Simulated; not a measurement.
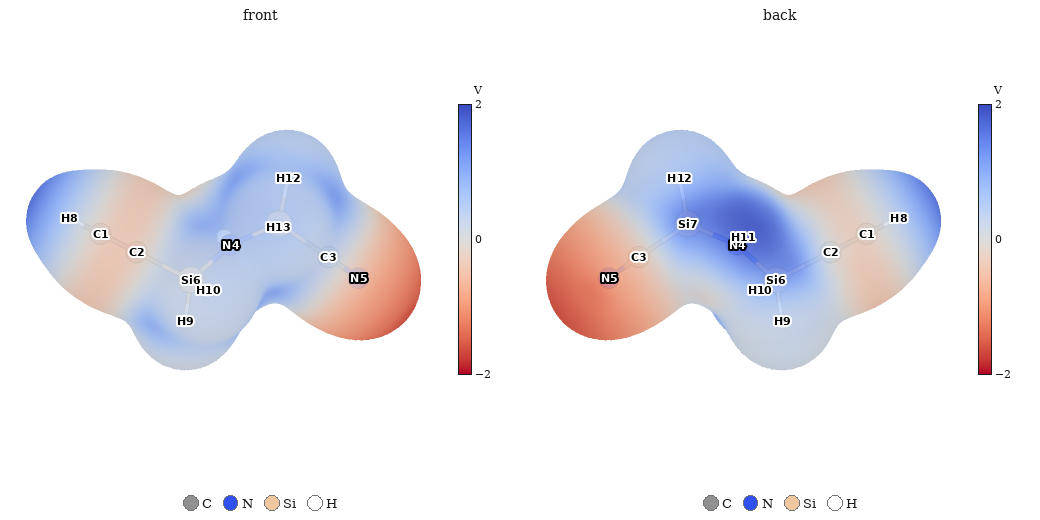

Figure. C3H6N2Si2 (SMILES C#C[SiH2]N[SiH2]C#N). The electrostatic potential painted on the density surface at 0.001 e/bohr³, seen from the front and from behind; the colour scale runs from red (negative) to blue (positive).

Geometry: B3LYP-D3(BJ)/def2-SVP.

Computed with isolated molecule in a Gaussian basis; Kohn-Sham density functional theory, functional PBE0.

Input

```
crystal:
  periodic: [false, false, false]
  atoms:
    - {symbol: C, position_ang: [-3.412883, 2.869107, 1.671201]}
    - {symbol: C, position_ang: [-3.162972, 1.732695, 1.312413]}
    - {symbol: C, position_ang: [0.337943, -2.497982, -0.606708]}
    - {symbol: N, position_ang: [-1.230337, -0.035769, -0.047518]}
    - {symbol: N, position_ang: [0.407222, -3.470212, -1.238156]}
    - {symbol: Si, position_ang: [-2.782712, 0.022985, 0.755420]}
    - {symbol: Si, position_ang: [0.190389, -0.917489, 0.389144]}
    - {symbol: H, position_ang: [-3.634215, 3.871459, 1.991238]}
    - {symbol: H, position_ang: [-3.877933, -0.408283, -0.154200]}
    - {symbol: H, position_ang: [-2.688736, -0.880606, 1.930466]}
    - {symbol: H, position_ang: [-1.168530, 0.493368, -0.916646]}
    - {symbol: H, position_ang: [1.424730, -0.148805, 0.090448]}
    - {symbol: H, position_ang: [0.105762, -1.323738, 1.811630]}
basis:
  gaussian:
    orbitals: def2-SVPD
hamiltonian:
  xc: {name: PBE0}
output: {forces: true, orbitals: {seedname: orbitals}}
```

Run with:

```sh
dft run input.yaml --threads 2 --pin off --max-ram 5220MiB --events-out events.jsonl --progress --plain --runs-dir runs
```

**Where is the surface potential most negative and most positive?**

The most negative region (about −1.6 V) lies over N5, the most positive (about +1.8 V) over H11. N5 is a likely acceptor of a hydrogen bond.

**How polar is the molecule by this calculation?**

Its dipole moment is 4.36 D.

Run time: the run behind this (13 atoms in its input) took 19 s on 2 threads of Intel Xeon at 2.5 GHz (Skylake/Cascade Lake). The host was shared, so the time is rough. The program was a development build.
